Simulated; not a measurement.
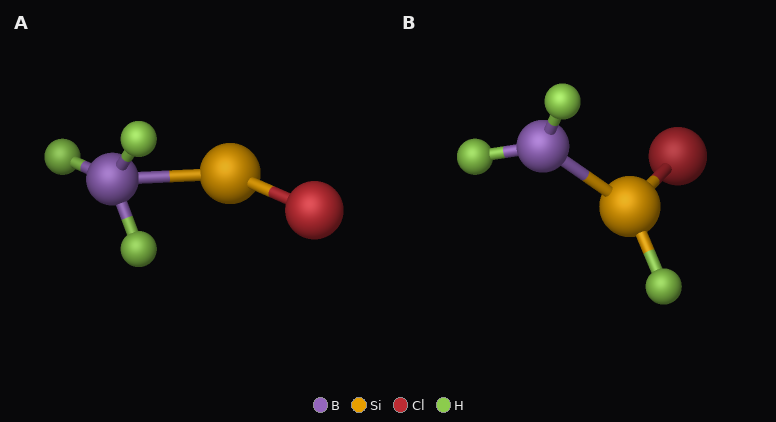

2 stationary structures of one formula. State: charge +1, singlet. Geometries: PBE0-D4/def2-TZVP. Electronic energies: B3LYP-D4/def2-TZVPP, without zero-point energy. No frequency run is at hand to confirm each as a minimum.

> Rank them by energy, lowest first.

B is lowest (Cs); A lies 0.316 eV above it (Cs).

Give E(B) − E(A) in eV at these levels too: RHF-CCSD(T) (frozen core)/def2-TZVPP; r2SCAN-D4/def2-TZVPP; B3LYP-D4/def2-TZVPP; PBE0-D4/def2-TZVP; PBE-D4/def2-TZVPP; PBE0-D4/def2-TZVPP; ωB97M-V/def2-TZVPP.

| level | E(B) − E(A) (eV) |
| --- | --- |
| RHF-CCSD(T) (frozen core)/def2-TZVPP | −0.347 |
| r2SCAN-D4/def2-TZVPP | −0.177 |
| B3LYP-D4/def2-TZVPP | −0.316 |
| PBE0-D4/def2-TZVP | −0.232 |
| PBE-D4/def2-TZVPP | −0.001 |
| PBE0-D4/def2-TZVPP | −0.228 |
| ωB97M-V/def2-TZVPP | −0.268 |

Time and hardware: 14 timed runs behind this (inputs of 6 atoms) needed 3.8 to 87 s of wall time each (median 7.5 s), on 2 threads of AMD EPYC 7R43. The hosts were shared, so the times are rough. The program was a development build.
